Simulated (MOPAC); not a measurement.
# Geometry relaxation of C4H6F2 (charge +1) (part 1 of 2)

System: C4H6F2, charge +1, multiplicity 2.
Method: PM3, unrestricted (MOPAC 23.2.5).

The geometry was optimised with PM3.

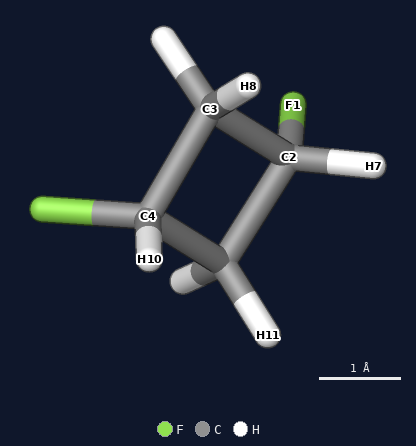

Fig. 1: The starting structure (stick view, seen at a tilt; atoms are numbered from 1 in the order of the input).

Input (mol.mop):
```
PM3 GNORM=0.05 CYCLES=300 UHF DOUBLET CHARGE=1 DISP THREADS=1 AUX(PRECISION=6)
C4H6F2

F     -1.876957 +1     0.896550 +1     0.593844 +1
C     -0.994492 +1     0.415206 +1    -0.316215 +1
C      0.446232 +1     0.987494 +1    -0.194718 +1
C      0.992864 +1    -0.450599 +1     0.031242 +1
F      1.639482 +1    -0.635471 +1     1.208675 +1
C     -0.456618 +1    -1.011870 +1    -0.012749 +1
H     -1.471638 +1     0.540575 +1    -1.305470 +1
H      0.819169 +1     1.478717 +1    -1.103899 +1
H      0.601063 +1     1.680634 +1     0.646915 +1
H      1.670739 +1    -0.828356 +1    -0.756031 +1
H     -0.636740 +1    -1.745496 +1    -0.810461 +1
H     -0.813250 +1    -1.451314 +1     0.931951 +1
```

Run on 1 thread of AMD EPYC (Zen 3), 64 GiB of memory available, shared host.

Launch command:
```bash
mopac mol.mop
```

The program's output:
```
MOPAC v23.2.5
PM3 CALCULATION RESULTS

 *  PM3        - The PM3 Hamiltonian to be used
 *  DOUBLET    - SPIN STATE DEFINED AS A DOUBLET
 *  UHF        - UNRESTRICTED HARTREE-FOCK CALCULATION
 *
 *
 *
 *                 CHARGE ON SYSTEM = +1
 *
 *
 *
 *  THREADS=1  - MULTI-THREADING NOT USED
 *  CYCLES=    - DO A MAXIMUM OF 300 STEPS
 *  GNORM      - EXIT WHEN GRADIENT NORM DROPS BELOW 0.050
 *  AUX        - OUTPUT AUXILIARY INFORMATION
 *  DISP       - PRINT DISPERSION AND HYDROGEN BOND ENERGIES
PM3 GNORM=0.05 CYCLES=300 UHF DOUBLET CHARGE=1 DISP THREADS=1 AUX(PRECISION=6)
 C4H6F2

   ATOM   CHEMICAL          X               Y               Z
  NUMBER   SYMBOL      (ANGSTROMS)     (ANGSTROMS)     (ANGSTROMS)

     1       F         -1.87695700  *   0.89655000  *   0.59384400  *
     2       C         -0.99449200  *   0.41520600  *  -0.31621500  *
     3       C          0.44623200  *   0.98749400  *  -0.19471800  *
     4       C          0.99286400  *  -0.45059900  *   0.03124200  *
     5       F          1.63948200  *  -0.63547100  *   1.20867500  *
     6       C         -0.45661800  *  -1.01187000  *  -0.01274900  *
     7       H         -1.47163800  *   0.54057500  *  -1.30547000  *
     8       H          0.81916900  *   1.47871700  *  -1.10389900  *
     9       H          0.60106300  *   1.68063400  *   0.64691500  *
    10       H          1.67073900  *  -0.82835600  *  -0.75603100  *
    11       H         -0.63674000  *  -1.74549600  *  -0.81046100  *
    12       H         -0.81325000  *  -1.45131400  *   0.93195100  *

          CARTESIAN COORDINATES

    NO.       ATOM           X           Y           Z

     1         F         -1.8770      0.8965      0.5938
     2         C         -0.9945      0.4152     -0.3162
     3         C          0.4462      0.9875     -0.1947
     4         C          0.9929     -0.4506      0.0312
     5         F          1.6395     -0.6355      1.2087
     6         C         -0.4566     -1.0119     -0.0127
     7         H         -1.4716      0.5406     -1.3055
     8         H          0.8192      1.4787     -1.1039
     9         H          0.6011      1.6806      0.6469
    10         H          1.6707     -0.8284     -0.7560
    11         H         -0.6367     -1.7455     -0.8105
    12         H         -0.8133     -1.4513      0.9320

           Empirical Formula: C4 H6 F2  =    12 atoms

      MOLECULAR POINT GROUP   :   C2v

 DOUBLET STATE CALCULATION

          UHF CALCULATION, NO. OF ALPHA ELECTRONS =   18
                           NO. OF BETA  ELECTRONS =   17

          Geometry optimization using EF

          DIAGONAL MATRIX USED AS START HESSIAN
```

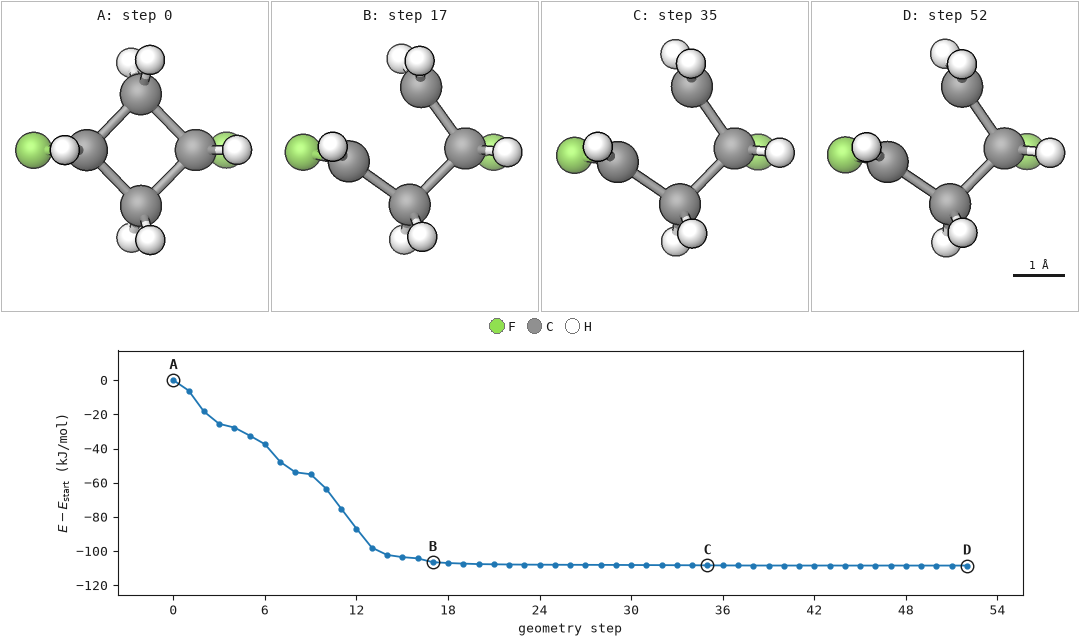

Fig. 2: Frames of the relaxation (ball-and-stick view, seen at a tilt) above the curves, on which the letters mark them (steps are counted from 0).

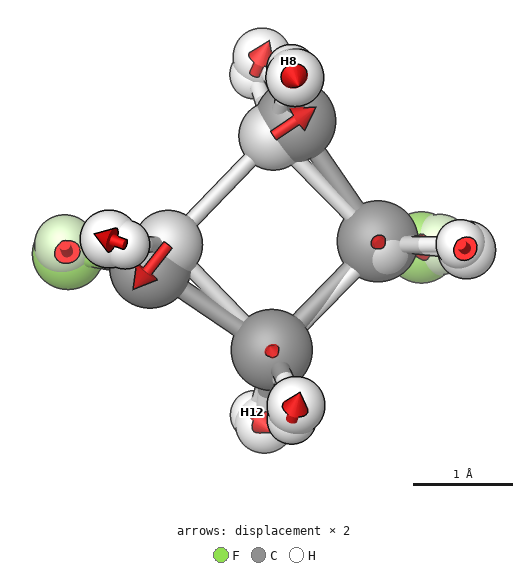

Fig. 3: Start (faint) and end (solid) with the displacements as red arrows, magnified 2 times (ball-and-stick view, seen at a tilt). The two geometries are laid on each other by the best rigid fit. C4 moves most after the best rigid fit: 0.30 Å. Largest moves by element: C 0.30 Å, F 0.23 Å, H 0.22 Å. Among the contacts that change: C3–C4 1.555 → 2.098 Å, C4–F5 1.356 → 1.301 Å, C2–C3 1.555 → 1.503 Å, C2–C6 1.555 → 1.567 Å. Bonds break: C3–C4 (1.55 → 2.10 Å). Among the angles that change: C2–C6–C4 89.8° → 101.3°, C6–C4–H10 115.3° → 124.2°, C3–C2–C6 90.1° → 98.7°. After 52 geometry steps the energy has fallen by 108.5 kJ/mol. The largest force component goes from 2.5 to 0.00082 eV/Å. (Atoms are counted from 1 in the order of the input.)

```
 CYCLE:     1 TIME:   0.008 TIME LEFT:  2.00D  GRAD.:   125.784 HEAT:  183.9050
 CYCLE:     2 TIME:   0.008 TIME LEFT:  2.00D  GRAD.:   147.938 HEAT:  182.4551
 CYCLE:     3 TIME:   0.008 TIME LEFT:  2.00D  GRAD.:    80.745 HEAT:  179.5308
 CYCLE:     4 TIME:   0.008 TIME LEFT:  2.00D  GRAD.:    44.208 HEAT:  177.8023
 CYCLE:     5 TIME:   0.000 TIME LEFT:  2.00D  GRAD.:    53.468 HEAT:  177.2788
 CYCLE:     6 TIME:   0.008 TIME LEFT:  2.00D  GRAD.:    60.308 HEAT:  176.1625
 CYCLE:     7 TIME:   0.016 TIME LEFT:  2.00D  GRAD.:    59.339 HEAT:  174.9514
 CYCLE:     8 TIME:   0.008 TIME LEFT:  2.00D  GRAD.:    45.278 HEAT:  172.4941
 CYCLE:     9 TIME:   0.000 TIME LEFT:  2.00D  GRAD.:    71.350 HEAT:  171.0228
 CYCLE:    10 TIME:   0.008 TIME LEFT:  2.00D  GRAD.:    93.314 HEAT:  170.7517
 CYCLE:    11 TIME:   0.008 TIME LEFT:  2.00D  GRAD.:    58.476 HEAT:  168.7562
 CYCLE:    12 TIME:   0.008 TIME LEFT:  2.00D  GRAD.:    77.818 HEAT:  165.9436
 CYCLE:    13 TIME:   0.008 TIME LEFT:  2.00D  GRAD.:   115.106 HEAT:  163.1525
 CYCLE:    14 TIME:   0.000 TIME LEFT:  2.00D  GRAD.:    62.198 HEAT:  160.4971
 CYCLE:    15 TIME:   0.016 TIME LEFT:  2.00D  GRAD.:    41.999 HEAT:  159.4734
 CYCLE:    16 TIME:   0.000 TIME LEFT:  2.00D  GRAD.:    38.820 HEAT:  159.1639
 CYCLE:    17 TIME:   0.008 TIME LEFT:  2.00D  GRAD.:    35.949 HEAT:  158.9929
 CYCLE:    18 TIME:   0.000 TIME LEFT:  2.00D  GRAD.:     9.365 HEAT:  158.4570
 CYCLE:    19 TIME:   0.008 TIME LEFT:  2.00D  GRAD.:     9.155 HEAT:  158.3395
 CYCLE:    20 TIME:   0.000 TIME LEFT:  2.00D  GRAD.:    12.462 HEAT:  158.2573
 CYCLE:    21 TIME:   0.008 TIME LEFT:  2.00D  GRAD.:     4.393 HEAT:  158.1861
 CYCLE:    22 TIME:   0.000 TIME LEFT:  2.00D  GRAD.:     4.048 HEAT:  158.1605
 CYCLE:    23 TIME:   0.008 TIME LEFT:  2.00D  GRAD.:     3.427 HEAT:  158.1311
 CYCLE:    24 TIME:   0.000 TIME LEFT:  2.00D  GRAD.:     2.471 HEAT:  158.1150
 CYCLE:    25 TIME:   0.008 TIME LEFT:  2.00D  GRAD.:     2.199 HEAT:  158.1063
 CYCLE:    26 TIME:   0.000 TIME LEFT:  2.00D  GRAD.:     2.347 HEAT:  158.0960
 CYCLE:    27 TIME:   0.008 TIME LEFT:  2.00D  GRAD.:     2.130 HEAT:  158.0889
 CYCLE:    28 TIME:   0.000 TIME LEFT:  2.00D  GRAD.:     1.578 HEAT:  158.0828
 CYCLE:    29 TIME:   0.008 TIME LEFT:  2.00D  GRAD.:     1.683 HEAT:  158.0784
 CYCLE:    30 TIME:   0.008 TIME LEFT:  2.00D  GRAD.:     2.262 HEAT:  158.0708
 CYCLE:    31 TIME:   0.000 TIME LEFT:  2.00D  GRAD.:     2.744 HEAT:  158.0606
 CYCLE:    32 TIME:   0.008 TIME LEFT:  2.00D  GRAD.:     2.389 HEAT:  158.0497
 CYCLE:    33 TIME:   0.000 TIME LEFT:  2.00D  GRAD.:     1.848 HEAT:  158.0428
 CYCLE:    34 TIME:   0.000 TIME LEFT:  2.00D  GRAD.:     1.977 HEAT:  158.0321
 CYCLE:    35 TIME:   0.008 TIME LEFT:  2.00D  GRAD.:     2.220 HEAT:  158.0251
 CYCLE:    36 TIME:   0.008 TIME LEFT:  2.00D  GRAD.:     2.592 HEAT:  158.0099
 CYCLE:    37 TIME:   0.000 TIME LEFT:  2.00D  GRAD.:     2.004 HEAT:  158.0025
 CYCLE:    38 TIME:   0.008 TIME LEFT:  2.00D  GRAD.:     2.515 HEAT:  157.9946
 CYCLE:    39 TIME:   0.000 TIME LEFT:  2.00D  GRAD.:     1.192 HEAT:  157.9896
 CYCLE:    40 TIME:   0.008 TIME LEFT:  2.00D  GRAD.:     0.829 HEAT:  157.9879
 CYCLE:    41 TIME:   0.000 TIME LEFT:  2.00D  GRAD.:     1.926 HEAT:  157.9883
 CYCLE:    42 TIME:   0.008 TIME LEFT:  2.00D  GRAD.:     0.523 HEAT:  157.9846
 CYCLE:    43 TIME:   0.008 TIME LEFT:  2.00D  GRAD.:     0.337 HEAT:  157.9843
 CYCLE:    44 TIME:   0.000 TIME LEFT:  2.00D  GRAD.:     1.955 HEAT:  157.9893
 CYCLE:    45 TIME:   0.008 TIME LEFT:  2.00D  GRAD.:     0.251 HEAT:  157.9839
 CYCLE:    46 TIME:   0.000 TIME LEFT:  2.00D  GRAD.:     0.138 HEAT:  157.9839
 CYCLE:    47 TIME:   0.008 TIME LEFT:  2.00D  GRAD.:     0.120 HEAT:  157.9838
 CYCLE:    48 TIME:   0.000 TIME LEFT:  2.00D  GRAD.:     0.875 HEAT:  157.9873
 CYCLE:    49 TIME:   0.008 TIME LEFT:  2.00D  GRAD.:     0.120 HEAT:  157.9837
 CYCLE:    50 TIME:   0.000 TIME LEFT:  2.00D  GRAD.:     0.120 HEAT:  157.9838
 CYCLE:    51 TIME:   0.008 TIME LEFT:  2.00D  GRAD.:     0.077 HEAT:  157.9837
 CYCLE:    52 TIME:   0.000 TIME LEFT:  2.00D  GRAD.:     0.051 HEAT:  157.9837
 CYCLE:    53 TIME:   0.008 TIME LEFT:  2.00D  GRAD.:     0.047 HEAT:  157.9837

     GRADIENT =  0.04688 IS LESS THAN CUTOFF =  0.05000

 -------------------------------------------------------------------------------
 PM3 GNORM=0.05 CYCLES=300 UHF DOUBLET CHARGE=1 DISP THREADS=1 AUX(PRECISION=6)
 C4H6F2

     GEOMETRY OPTIMISED USING EIGENVECTOR FOLLOWING (EF).
     SCF FIELD WAS ACHIEVED

                              PM3 CALCULATION

          FINAL HEAT OF FORMATION =        157.98372 KCAL/MOL =     661.00389 KJ/MOL

          TOTAL ENERGY            =     -33123.69843 KCAL/MOL = ELECTRONIC ENERGY + CORE-CORE REPULSION
          ENERGY OF ATOMS         =      33281.68215 KCAL/MOL
                              SUM =        157.98372 KCAL/MOL
          DISPERSION ENERGY       =          0.00000 KCAL/MOL
                              SUM =        157.98372 KCAL/MOL = FINAL HEAT OF FORMATION

          TOTAL ENERGY            =      -1436.37951 EV
          ELECTRONIC ENERGY       =      -4570.63687 EV
          CORE-CORE REPULSION     =       3134.25736 EV
          COSMO AREA              =        120.59 SQUARE ANGSTROMS
          COSMO VOLUME            =        110.01 CUBIC ANGSTROMS

          GRADIENT NORM           =          0.04688          =       0.01353 PER ATOM
          IONIZATION POTENTIAL    =         16.578069 EV
          ALPHA SOMO LUMO (EV)    =        -16.578 -7.785
          BETA  SOMO LUMO (EV)    =        -18.215 -8.630
          NO. OF ALPHA ELECTRONS  =         18
          NO. OF BETA  ELECTRONS  =         17
          MOLECULAR WEIGHT        =         92.0882         POINT GROUP:  C1

          MOLECULAR DIMENSIONS (Angstroms)

            Atom       Atom       Distance
            H     7    F     5     4.19875
            H    11    H     9     3.88060
            H     8    F     1     3.27029

          SCF CALCULATIONS        =         58

          WALL-CLOCK TIME         =      0.281 SECONDS
          COMPUTATION TIME        =      0.225 SECONDS

   ATOM   CHEMICAL          X               Y               Z
  NUMBER   SYMBOL      (ANGSTROMS)     (ANGSTROMS)     (ANGSTROMS)

     1       F         -1.76768696  *   0.83975563  *   0.73213891  *
     2       C         -0.97864388  *   0.45445728  *  -0.29748827  *
     3       C          0.32055408  *   1.20751639  *  -0.36163721  *
     4       C          1.04888469  *  -0.70135145  *   0.11361305  *
     5       F          1.52723555  *  -0.64229500  *   1.32252156  *
     6       C         -0.40593456  *  -0.98956857  *  -0.09215550  *
     7       H         -1.59562815  *   0.54247029  *  -1.22179997  *
     8       H          0.80045477  *   1.38177790  *  -1.32607432  *
     9       H          0.63017581  *   1.86275119  *   0.45602990  *
    10       H          1.81829494  *  -0.80376869  *  -0.67120003  *
    11       H         -0.56988041  *  -1.62307900  *  -0.98661905  *
    12       H         -0.89036148  *  -1.51558845  *   0.75930954  *

                             CARTESIAN COORDINATES
```
